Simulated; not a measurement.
System: NbBSe4.

The calculation's input:

```
crystal:
  lattice:
    - [0.0, 3.8231822229, 3.8231822229]
    - [3.8231822229, 0.0, 3.8231822229]
    - [3.8231822229, 3.8231822229, 0.0]
  atoms:
    - { symbol: Nb, position: [0.25, 0.25, 0.25] }
    - { symbol: B, position: [0.0, 0.0, 0.0] }
    - { symbol: Se, position: [0.6244185026, 0.6244185026, 0.6244185026] }
    - { symbol: Se, position: [0.6244185026, 0.6244185026, 0.1267444922] }
    - { symbol: Se, position: [0.6244185026, 0.1267444922, 0.6244185026] }
    - { symbol: Se, position: [0.1267444922, 0.6244185026, 0.6244185026] }
kpoints:
  mp_grid: { grid: [6, 6, 6] }
hamiltonian:
  xc: r2scan
  dispersion: rvv10
scf:
  occupations: { method: fermi_dirac, width: 0.03 }
relax:
  f_tol: 0.01
  cell: {}
  max_steps: 120
output:
  write_density: true
  write_potential: true
  elf: true
  volumetric_format: npy
```

Command:

```sh
dft run input.yaml --threads 2 --pin off --max-ram 2211MiB --backend cpu --events-out ev --progress --plain --runs-dir out
```

Below, planes, directions and counts refer to the conventional cell (a = 7.71 Å, b = 7.71 Å, c = 7.71 Å, α = 90.00°, β = 90.00°, γ = 90.00°).

The fields are those of the run's last geometry, not of the input's.

Space group F-43m; a cell that goes back to a database of computed crystals (as listed there, or changed since), not necessarily the ambient phase; started from the NdInCu4-216 prototype, which need not be the ambient phase.

All numbers below come from DFT, r2SCAN+rVV10, plane waves, PAW.

> What will maps of the valence pseudo-density and electron localisation function show?

Se–Se (2.71 Å): ρ is about 0.34 e/Å³ halfway; the ELF is about 0.35 at the midpoint.
Nb–Se (3.20 Å): the density is about 0.16 e/Å³ at the midpoint; the ELF is about 0.25 at the midpoint and 0.10 at its lowest between the atoms.
Nb–B (3.34 Å): ρ at the midpoint is about 0.12 e/Å³; the ELF is about 0.40 at the midpoint and 0.30 at its lowest between the atoms; no localised pair shows between them.

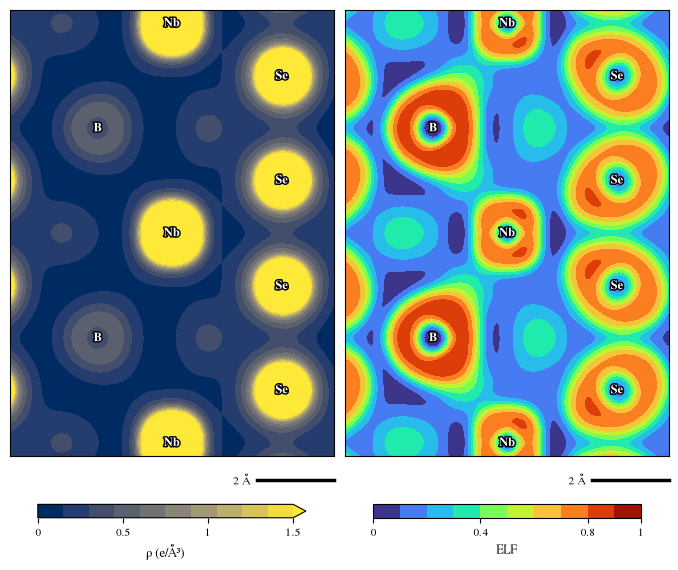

Computed valence pseudo-density and electron localisation function on the (110) plane of the conventional cell, in this order. 

Cost: the r2SCAN+rVV10 relaxation behind this (6 atoms in its input) took 40 s on 2 threads of Arm Neoverse V2, with a peak memory of 0.8 GiB. The host was shared, so the time is rough. The program was a development build.
